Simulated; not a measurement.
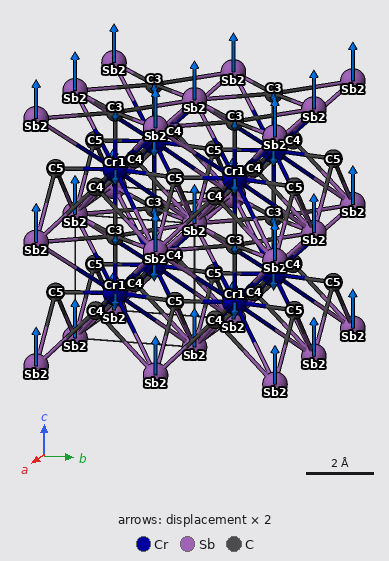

A relaxation of solid CrSbC$_{3}$ (built on the tetragonal perovskite type) (coarse preliminary run). The starting structure is drawn; blue arrows show the displacements (the part carried along by the change of the cell is left out), magnified 2 times.

Style: ball-and-stick. Shown: the cell of the calculation, repeated 2 × 2 × 2 with one cell outlined, slightly off an axis.

Case: tetragonal perovskite type (P4mm, No. 99).

Computed with DFT PBE, scalar-relativistic, plane waves, PAW. Set-up: plane-wave cutoff 420 eV; k-point mesh 4 × 4 × 4; occupations gaussian; smearing width 0.1 eV; no spin polarisation; cell and atoms relaxed; force threshold 0.04 eV/Å; at most 70 steps.

Describe the change and its energy.

Sb2 moves most relative to the cell: 0.61 Å along +c. Largest moves by element: Sb 0.61 Å, Cr 0.26 Å, C 0.15 Å. The volume changes by +16.7 %, with a = b 3.754 → 4.031 Å (+7.4 %), c 3.801 → 3.846 Å (+1.2 %). Near-neighbour distances that change, for instance: Cr1–Sb2 3.231 → 3.951 Å, Sb2–C3 2.656 → 2.977 Å, Sb2–C4 2.631 → 2.323 Å, Cr1–Sb2 (another image) 3.298 → 3.058 Å. Among the angles between lasting bonds that change: Sb2–C5–Sb2 91.0° → 120.3°, Cr1–C5–Cr1 173.0° → 177.3°, Cr1–C5–Sb2 92.4° → 89.3°. The space group stays P4mm (No. 99). After 12 accepted moves (14 points after the start) the energy has fallen by 173 meV per atom. Largest force component: 2.1 eV/Å at the start, 0.027 eV/Å at the end. Pressure: 25.68 GPa at the start and 0.19 GPa at the end. The SCF was repeated twice at an unchanged geometry on a basis and grid sized afresh for the cell, which shifted the energy by 7.1 meV per atom at most. The run took 32 s on 1 thread of Oxide Virtual Turin-like Processor (Zen 5), on a shared host, peak memory 0.41 GiB.

Limits of the set-up: the k-point mesh may be coarse for a cell with partly filled bands; an element that often carries a moment was run without spin polarisation.
